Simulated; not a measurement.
# Bands, cutoff and cost in G0W0 for AsP (puckered monolayer)

Aim: see how the G0W0 gap of AsP (puckered monolayer) on PBEsol moves with empty bands and screening cutoff, and what each rung costs.

Calculated with an electronic-structure code; G0W0 on PBEsol, plane waves, PAW; PAW set soft_1.

### 1. The starting structure

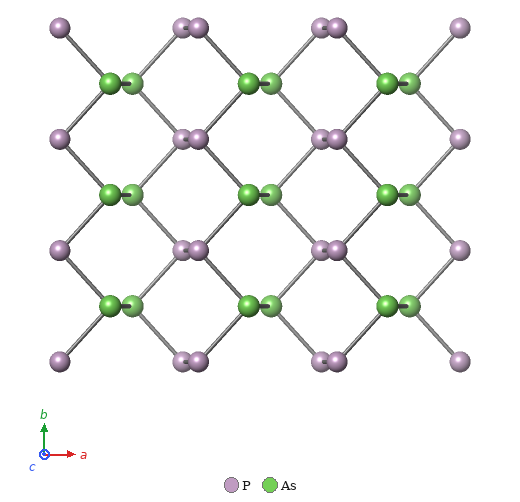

The cell as given, from above (phosphorus pink, arsenic green). 3×3×1 cells are drawn. Some periodic images of atoms are drawn too.

The cell holds 4 atoms: 2 P and 2 As. Its edges and angles: a = 4.368 Å, b = 3.507 Å, c = 28.000 Å, α = 90.0°, β = 90.0°, γ = 90.0°. Vacuum lies along c.

The structure was relaxed with PBEsol. The runs that relaxed it are not among those shown. The Coulomb interaction is cut off across the vacuum.

### 2. 136 empty bands, screening to 27 eV

G0W0 replaces the xc potential by the self-energy, built once from these orbitals. Only a window of levels is corrected, while the sums run over the empty bands that the input names. This step takes PAW set soft_1 files.

File input.yaml:

```yaml
crystal:
  lattice:
    - [4.3684249849, 0.0, 0.0]
    - [0.0, 3.5070573248, 0.0]
    - [0.0, 0.0, 28.0]
  atoms:
    - { symbol: P, position: [0.0561186001, 0.0, 0.5382768935] }
    - { symbol: As, position: [0.4195760041, 0.5, 0.5427027093] }
    - { symbol: As, position: [0.5804239959, 0.5, 0.4572972907] }
    - { symbol: P, position: [0.9438813999, 0.0, 0.4617231065] }
  periodic: [true, true, false]
kpoints:
  mp_grid: { grid: [4, 4, 1] }
hamiltonian:
  xc: pbesol
  pseudopotentials: { kind: paw, paw: { folder: soft_1 }, xc_functional: pbe }
scf:
  occupations: { method: fixed }
gw:
  n_empty_bands: 136
  ecut_chi: 27.0
  qp_bands: [v2, c2]
  qp_kpoints: band_edges
  screening: { model: contour_deformation }
```

Run with:

```console
$ dft run input.yaml --threads 4 --pin off --max-ram 17510MiB --backend cpu --events-out ev --progress --plain --runs-dir out
```

Numbers of over 12 decimals in the logs are rounded to 6 here.

Log:

```text
Engine: dft, aarch64-unknown-linux-gnu
Pseudopotentials: kind: paw
Pseudopotential: P, paw, valence charge 5, recommended cutoff 420 eV (normal), soft_1/P.paw
Pseudopotential: As, paw, valence charge 15, recommended cutoff 420 eV (normal), soft_1/As.paw
Functional definition: PBEsol
  exchange = pbesol_x
  correlation = pbesol_c
Crystal: 4 atoms, lattice volume = 428.969 Å³
Basis set: ecut = 420 eV, 8397 PW (Γ)
Bands: 24, of which v1, the nominal top of the filled ones, is band 20 counted from 1 (19 counted from 0)
Symmetry: 4 space group operations
Space group: P2/m (ITA 10), of the structure as read, at distance tolerance 7.5e-5 Å
k-points: 9 of 16
Non-local potential: P, projectors of the file, l = 0: 2, l = 1: 2, l = 2: 1
Non-local potential: As, projectors of the file, l = 0: 2, l = 1: 2, l = 2: 3, l = 3: 1
PAW form: soft (Blöchl's): semilocal exchange-correlation on the pseudo side does not see the compensation charge
PAW frozen core: P, regenerated for the run's functional, and the local potential with it (the file was generated under x = pbe(κ = 0.804, μ = 0.219515), c = pbe(β = 0.066725))
PAW frozen core: As, regenerated for the run's functional, and the local potential with it (the file was generated under x = pbe(κ = 0.804, μ = 0.219515), c = pbe(β = 0.066725))
PAW one-centre angular grid: P, 110 points (default); XC on 64 Gauss nodes
PAW one-centre angular grid: As, 590 points (default); XC on 64 Gauss nodes
Initial density: superposition of atomic densities (neutral atoms: chi_scale 0, normalization atom)
Initial wavefunctions: pseudopotential atomic-orbital guess
Functional: x = pbesol(κ = 0.804, μ = 0.123457), c = pbesol(β = 0.046)
iter 1 solved again at ethr=2.07e-3 eV; its pass at ethr=3.10e-3 eV (dr2=8.30e-1 eV) is discarded
SCF iter   1: F=—  HF=-11105.908248 eV  |F-HF|=—  |Δ(HF+E_count)|=         —  Δρ=1.47e-2  dr2=8.37e-1  ethr=2.07e-3  ⟨swp⟩=1.6  Hψ=1428  notcnv=0  defer=13
preconditioner: auto → Resta (q_TF=auto, 1.837 Å⁻¹)  ε∞=1.9  [insulator: Δε(μ)=0.891 eV  Ē_g=8.637 eV  n_scr=44 (ndim 8)  ℏωp=8.0 eV  f_vac=0.755  ε∞_Penn≈1.9  vacuum switching on, ρ_ref=5.4e-3 e/Å³]
SCF iter   2: F=—  HF=-11105.717506 eV  |F-HF|=—  |Δ(HF+E_count)|=   1.91e-1  Δρ=7.39e-3  dr2=1.66e-1  ethr=2.07e-3  ⟨swp⟩=2.9  Hψ=343  notcnv=0  defer=17
SCF iter   3: F=—  HF=-11105.686840 eV  |F-HF|=—  |Δ(HF+E_count)|=   3.07e-2  Δρ=1.93e-3  dr2=2.80e-2  ethr=4.16e-4  ⟨swp⟩=3.3  Hψ=390  notcnv=0  defer=18
SCF iter   4: F=—  HF=-11105.680730 eV  |F-HF|=—  |Δ(HF+E_count)|=   6.11e-3  Δρ=3.84e-4  dr2=4.80e-4  ethr=6.99e-5  ⟨swp⟩=3.6  Hψ=390  notcnv=0  defer=18
SCF iter   5: F=—  HF=-11105.681199 eV  |F-HF|=—  |Δ(HF+E_count)|=   4.68e-4  Δρ=1.00e-4  dr2=7.88e-5  ethr=1.20e-6  ⟨swp⟩=3.1  Hψ=474  notcnv=0  defer=18
SCF iter   6: F=—  HF=-11105.681197 eV  |F-HF|=—  |Δ(HF+E_count)|=   1.02e-6  Δρ=2.83e-5  dr2=9.61e-6  ethr=1.97e-7  ⟨swp⟩=3.0  Hψ=454  notcnv=0  defer=18
SCF iter   7: F=—  HF=-11105.681198 eV  |F-HF|=—  |Δ(HF+E_count)|=   1.48e-7  Δρ=6.91e-6  dr2=4.50e-7  ethr=2.40e-8  ⟨swp⟩=3.0  Hψ=351  notcnv=0  defer=18
SCF iter   8: F=-11105.681198 eV  HF=-11105.681198 eV  |F-HF|=3.84e-8  |Δ(HF+E_count)|=   2.59e-7  Δρ=2.24e-6  dr2=3.76e-8  ethr=2.50e-10  ⟨swp⟩=12.9  Hψ=1167  notcnv=0
SCF 1 converged in 8 iterations: F = -11105.681198 eV  dr2 = 3.76e-8
  greatest PAW one-centre occupation: 0.999 electrons in one spin orbital (limit 2), on the As atom at site 2 (counted from 0), in its partial waves of l = 2
NSCF: frozen V_eff on 9 k-points
G₀W₀ screening: q 1/9
[... further progress lines ...]
SCF converged after 8 iterations
Free energy (F): -11105.681198 eV
Harris-Foulkes:  -11105.681198 eV  (|F-HF|=3.84e-8)
Internal energy: -11105.681198 eV  (E = F + TS)
E sigma→0 (E₀):  -11105.681198 eV
Fermi energy:    -4.678522 eV
--- Per-component energies (eV) ---
  E_band       = -1021.405229
  E_kinetic    = 329.103957
  E_local      = -57041.419353  (includes V_loc(G=0)·N_el)
  E_nonlocal   = -717.527829
  E_hartree    = 28458.952976
  E_xc         = -282.436569
  E_vxc        = -267.009410  (∫ρ·V_xc dr)
  E_paw        = -5028.880915  (= ΣΔE_a)
  E_vpaw       = -242.427070  (= ΣTr[D̂ρ^β])
  E_aug_tail   = -0.000013  (compensation charges beyond the density's cutoff)
  E_ewald      = 23174.501495
  E_core_change = 2.025053  (= ΣΔE_core)
  E_smearing   = -0.000000  (= −TS)
  E_closure    = -0.000000  (closes the sum)
  Σ components = -11105.681198   (vs F -11105.681198, Δ=0.00e0)
--- Band table (eV; the first three rows and the last of 9) ---
  k-point 0: bands = [... 16 lower, -7.9831, -6.5473, -6.1312, -4.6785, -4.0097, -2.9824, -2.0258, -1.2037]
  k-point 1: bands = [... 16 lower, -8.4495, -7.0052, -6.2633, -5.2953, -3.3623, -3.3405, -1.8580, -1.1006]
  k-point 2: bands = [... 16 lower, -7.3271, -6.9381, -6.9197, -6.2700, -3.4255, -3.2684, -3.0671, -2.9524]
  k-point 8: bands = [... 16 lower, -9.3711, -8.9884, -6.3298, -6.1150, -2.3271, -1.8852, -0.0357, 0.0539]
--- G₀W₀: contour deformation, 7 samples at zero and on the imaginary axis and 1 off it, 16 q-points, 136 empty bands' worth ---
  eigenvalues of the whole cell's RPA ε∞ on this k-mesh (on a slab, of 1 + 4πα/V) = 1.1655, 3.6952, 7.3221; static W/v taken at q = 0 is 0.423347
  gw.qp_kpoints: band_edges: 6 of 9 stored k-points solved, in 1 pass; an edge of the gap read off the rows below is read off those points alone
    valence top: of the k-points left out ik 4 came nearest to being solved in a further pass, in band 20 (counted from 1, as in the quasiparticle table): it holds the edge there only if its correction is more favourable than any solved in that band by at least 0.882 eV; those differ by 0.216 eV
    conduction bottom: of the k-points left out ik 4 came nearest to being solved in a further pass, in band 21 (counted from 1, as in the quasiparticle table): it holds the edge there only if its correction is more favourable than any solved in that band by at least 1.178 eV; those differ by 0.724 eV
  `?` marks the rows in doubt; gw_qp.tsv's column doubts and the gw_qp event give each row's grounds
    ik  band        ε_KS         Σx   Σc(E_QP)       V_xc       Z   E_QP_lin       E_QP  E_QP is
     0    19     -6.1312   -16.6301     2.0615   -14.7700  0.6643    -5.9347    -5.9298  root
     0    20     -4.6785   -15.7263     1.6181   -14.2872  0.6719    -4.5032    -4.4995  root
     0    21     -4.0097    -7.5721    -2.9973   -11.0752  0.6851    -3.4237    -3.5039  root ?
     0    22     -2.9824    -7.5505    -3.9055   -12.0611  0.6767    -2.2011    -2.3772  root ?
     1    19     -6.2633   -15.2176     2.1092   -13.1516  0.6552    -6.2204    -6.2201  root
     1    20     -5.2953   -15.5797     1.7571   -13.9666  0.6661    -5.1536    -5.1512  root
     1    21     -3.3623    -7.5620    -3.2401   -11.3406  0.6817    -2.7270    -2.8238  root ?
     1    22     -3.3405    -8.9900    -3.3845   -12.9879  0.6777    -2.5365    -2.7270  root ?
     2    19     -6.9197   -15.9283     2.2093   -13.8271  0.6490    -6.8137    -6.8116  root
     2    20     -6.2700   -15.0481     1.9824   -13.0996  0.6505    -6.2362    -6.2360  root
     2    21     -3.4255    -8.4050    -3.5168   -12.5279  0.6790    -2.6450    -2.8194  root ?
     2    22     -3.2684    -8.6982    -3.4301   -12.7177  0.6794    -2.5299    -2.6790  root ?
     3    19     -6.0528   -15.2369     1.9181   -13.4072  0.6543    -5.9652    -5.9644  root
     3    20     -5.0169   -15.2635     1.3326   -14.1375  0.6720    -4.8151    -4.8103  root
     3    21     -3.2185    -8.0690    -3.2582   -11.9004  0.6800    -2.5171    -2.6453  root ?
     3    22     -2.9013    -9.1930    -3.0342   -13.4540  0.6740    -2.0316    -1.6745  root ?
     5    19     -6.2586   -15.3166     2.0410   -13.3253  0.6563    -6.2093    -6.2089  root
     5    20     -6.1924   -15.2502     2.2267   -13.0389  0.6506    -6.1771    -6.1770  root
     5    21     -2.6694    -8.5067    -3.6183   -12.7330  0.6729    -1.8833    -2.0614  root ?
     5    22     -2.4955    -8.5630    -3.0444   -12.8003  0.6737    -1.6779    -1.3026  root ?
     6    19     -5.5197   -15.4150     1.2427   -14.4530  0.6715    -5.2474    -5.2390  root
     6    20     -5.0850   -14.4213     0.9106   -13.7422  0.6765    -4.8593    -4.8535  root
     6    21     -3.0886   -10.2595    -2.5741   -14.0637  0.6737    -2.2317    -1.8585  root ?
     6    22     -2.6321   -10.2698    -2.7442   -14.2578  0.6705    -1.7422    -1.3882  root ?
```

Elapsed: 29 s, on 4 threads of Arm Neoverse V1, shared host; peak memory 1.1 GiB.

Numbers from this step:

| Property | Result |
| --- | --- |
| bands summed | 156 |
| plane waves in the screening matrix | 139 |
| q-points in the mesh | 16 |
| G0W0 gap on the mesh | 0.9956 eV |
| k of the valence top | 0, 0, 0 |
| k of the conduction bottom | 0, 0, 0 |
| starting gap on the mesh | 0.6688 eV |
| Z at the valence top | 0.6719 |
| Z at the conduction bottom | 0.6851 |
| least direct G0W0 gap on the computed points | 0.9956 eV |

The gap on the mesh goes from 0.67 eV to 1.00 eV, a correction of +0.33 eV. The program marks an edge row as in doubt. Between the two edge states, bare exchange in place of the xc potential would open the gap by 4.94 eV, and correlation takes back 4.62 eV.

### 3. 386 empty bands, screening to 54 eV

Another rung: the empty bands reach about as high as the screening cutoff, so the two stay in balance.

Changes to input.yaml since step 2:

```diff
@@ -19,4 +19,4 @@
 gw:
-  n_empty_bands: 136
-  ecut_chi: 27.0
+  n_empty_bands: 386
+  ecut_chi: 54.0
   qp_bands: [v2, c2]
```

Log:

```text
[...]
Crystal: 4 atoms, lattice volume = 428.969 Å³
Basis set: ecut = 420 eV, 8397 PW (Γ)
Bands: 24, of which v1, the nominal top of the filled ones, is band 20 counted from 1 (19 counted from 0)
Symmetry: 4 space group operations
[...]
k-points: 9 of 16
[...]
SCF iter   8: F=-11105.681198 eV  HF=-11105.681198 eV  |F-HF|=3.84e-8  |Δ(HF+E_count)|=   2.59e-7  Δρ=2.24e-6  dr2=3.76e-8  ethr=2.50e-10  ⟨swp⟩=12.9  Hψ=1167  notcnv=0
SCF 1 converged in 8 iterations: F = -11105.681198 eV  dr2 = 3.76e-8
[...]
NSCF: frozen V_eff on 9 k-points
G₀W₀ screening: q 1/9
[... further progress lines ...]
SCF converged after 8 iterations
Free energy (F): -11105.681198 eV
[...]
Internal energy: -11105.681198 eV  (E = F + TS)
E sigma→0 (E₀):  -11105.681198 eV
Fermi energy:    -4.678522 eV
[...]
--- Band table (eV; the first three rows and the last of 9) ---
  k-point 0: bands = [... 16 lower, -7.9831, -6.5473, -6.1312, -4.6785, -4.0097, -2.9824, -2.0258, -1.2037]
  k-point 1: bands = [... 16 lower, -8.4495, -7.0052, -6.2633, -5.2953, -3.3623, -3.3405, -1.8580, -1.1006]
  k-point 2: bands = [... 16 lower, -7.3271, -6.9381, -6.9197, -6.2700, -3.4255, -3.2684, -3.0671, -2.9524]
  k-point 8: bands = [... 16 lower, -9.3711, -8.9884, -6.3298, -6.1150, -2.3271, -1.8852, -0.0357, 0.0539]
[...]
0    19     -6.1312   -16.6301     1.7345   -14.7700  0.6573    -6.2590    -6.2567  root
     0    20     -4.6785   -15.7263     1.2969   -14.2872  0.6633    -4.8234    -4.8206  root
     0    21     -4.0097    -7.5721    -3.1435   -11.0752  0.6795    -3.6227    -3.6501  root
     0    22     -2.9824    -7.5505    -4.0557   -12.0611  0.6713    -2.4718    -2.5274  root
     1    19     -6.2633   -15.2176     1.8408   -13.1516  0.6482    -6.4971    -6.4885  root
     1    20     -5.2953   -15.5797     1.4576   -13.9666  0.6574    -5.4542    -5.4506  root
     1    21     -3.3623    -7.5620    -3.3895   -11.3406  0.6758    -2.9402    -2.9732  root
     1    22     -3.3405    -8.9900    -3.5268   -12.9879  0.6711    -2.8085    -2.8694  root
[...]
6    19     -5.5197   -15.4150     0.9235   -14.4530  0.6630    -5.5584    -5.5582  root
     6    20     -5.0850   -14.4213     0.6183   -13.7422  0.6687    -5.1462    -5.1458  root
     6    21     -3.0886   -10.2595    -3.3218   -14.0637  0.6653    -2.5413    -2.6062  root
     6    22     -2.6321   -10.2698    -3.4838   -14.2578  0.6626    -2.0522    -2.1279  root
```

Elapsed: 2.1 min, on 4 threads; peak memory 2.6 GiB; 7.6 min of CPU time.

This step gave:

```
bands summed                                 : 406
plane waves in the screening matrix          : 385
q-points in the mesh                         : 16
G0W0 gap on the mesh                         : 1.170 eV
k of the valence top                         : 0, 0, 0
k of the conduction bottom                   : 0, 0, 0
starting gap on the mesh                     : 0.6688 eV
Z at the valence top                         : 0.6633
Z at the conduction bottom                   : 0.6795
least direct G0W0 gap on the computed points : 1.170 eV
```

Against the run with 4×4×1 mesh, 136 empty bands, screening to 27 eV, PAW set soft_1 files, the gap moves by +0.17 eV.

### 4. 831 empty bands, screening to 90 eV

Changes to input.yaml since step 3:

```diff
@@ -18,5 +18,6 @@
   occupations: { method: fixed }
+  convergence: { dr2_threshold: 1.0e-10 }
 gw:
-  n_empty_bands: 386
-  ecut_chi: 54.0
+  n_empty_bands: 831
+  ecut_chi: 90.0
   qp_bands: [v2, c2]
```

Log:

```text
[...]
Crystal: 4 atoms, lattice volume = 428.969 Å³
Basis set: ecut = 420 eV, 8397 PW (Γ)
Bands: 24, of which v1, the nominal top of the filled ones, is band 20 counted from 1 (19 counted from 0)
Symmetry: 4 space group operations
[...]
k-points: 9 of 16
[...]
1    22     -3.3400    -8.9900    -3.6617   -12.9879  0.6688    -2.9811    -3.0038  root
[...]
6    19     -5.5193   -15.4150     0.6986   -14.4531  0.6596    -5.7940    -5.7826  root
     6    20     -5.0846   -14.4212     0.4054   -13.7421  0.6658    -5.3715    -5.3582  root
     6    21     -3.0882   -10.2595    -3.4836   -14.0636  0.6621    -2.7479    -2.7677  root
     6    22     -2.6317   -10.2697    -3.6522   -14.2578  0.6591    -2.2748    -2.2959  root
[key lines of the parts left out:]
SCF converged after 10 iterations
Free energy (F): -11105.681198 eV
Fermi energy:    -4.678122 eV
```

Run time: 9.6 min. Hardware: 4 threads; peak memory 6.3 GiB; 36 min of CPU time.

Numbers from this step:

- bands summed: 851
- plane waves in the screening matrix: 865
- G0W0 gap on the mesh: 1.280 eV
- k of the valence top: 0, 0, 0
- k of the conduction bottom: 0, 0, 0
- starting gap on the mesh: 0.6688 eV
- least direct G0W0 gap on the computed points: 1.280 eV

Against the run with 4×4×1 mesh, 386 empty bands, screening to 54 eV, PAW set soft_1 files, the gap moves by +0.11 eV.

### 5. Changing the k mesh: 2×4×1 mesh, 386 empty bands, screening to 54 eV, PAW set soft_1 files

A second mesh at equal bands and cutoff isolates the sampling error. Bands and cutoff differ from the step before, so it is read against an earlier run that matches them.

Changes to input.yaml since step 4:

```diff
@@ -12,3 +12,3 @@
 kpoints:
-  mp_grid: { grid: [4, 4, 1] }
+  mp_grid: { grid: [2, 4, 1] }
 hamiltonian:
@@ -18,6 +18,5 @@
   occupations: { method: fixed }
-  convergence: { dr2_threshold: 1.0e-10 }
 gw:
-  n_empty_bands: 831
-  ecut_chi: 90.0
+  n_empty_bands: 386
+  ecut_chi: 54.0
   qp_bands: [v2, c2]
```

Log:

```text
[...]
Crystal: 4 atoms, lattice volume = 428.969 Å³
Basis set: ecut = 420 eV, 8397 PW (Γ)
Bands: 24, of which v1, the nominal top of the filled ones, is band 20 counted from 1 (19 counted from 0)
Symmetry: 4 space group operations
[...]
k-points: 6 of 8
[...]
1    22     -3.2805    -8.8037    -3.8087   -12.9905  0.6279    -2.8662    -2.9025  root
[...]
5    19     -6.2766   -15.4215     2.2401   -13.0435  0.6060    -6.4177    -6.4145  root
     5    20     -6.0688   -15.3944     1.8648   -13.4269  0.6165    -6.1734    -6.1714  root
     5    21     -2.2767    -8.0407    -3.7975   -12.1664  0.6320    -1.9237    -1.9485  root
     5    22     -1.8384    -7.3439    -4.1292   -11.7998  0.6287    -1.4873    -1.5118  root
[key lines of the parts left out:]
SCF converged after 8 iterations
Free energy (F): -11105.665281 eV
Fermi energy:    -4.627363 eV
```

It took 70 s on 4 threads; peak memory 2.7 GiB; 4.4 min of CPU time.

Numbers from this step:

```
bands summed                                 : 406
plane waves in the screening matrix          : 385
G0W0 gap on the mesh                         : 0.9347 eV
k of the valence top                         : 0, 0, 0
k of the conduction bottom                   : 0, 0, 0
starting gap on the mesh                     : 0.6619 eV
least direct G0W0 gap on the computed points : 0.9347 eV
```

Against the run with 4×4×1 mesh, 386 empty bands, screening to 54 eV, PAW set soft_1 files, the gap moves by −0.24 eV.

(Part 1 of 2 ends here.)

[Paths, hosts, dates, memory and timing lines, banners, echoed tables and standing remarks are left out of the program output.]

[Logs are printed without paths, hosts, clocks, repeated set-up lines and the standing remarks that a program may print on its own settings, such as how far it seeks lower states.]

[Runs of the session that timed out or met a known fault of the program may be left out.]

[Cells called generated may have been cut or substituted from an entry of the Crystallography Open Database or the Materials Project.]

[Hosts, paths, dates, database ids (printed as entryN), source tags and the programs' standing remarks are cut or masked in the printed files.]
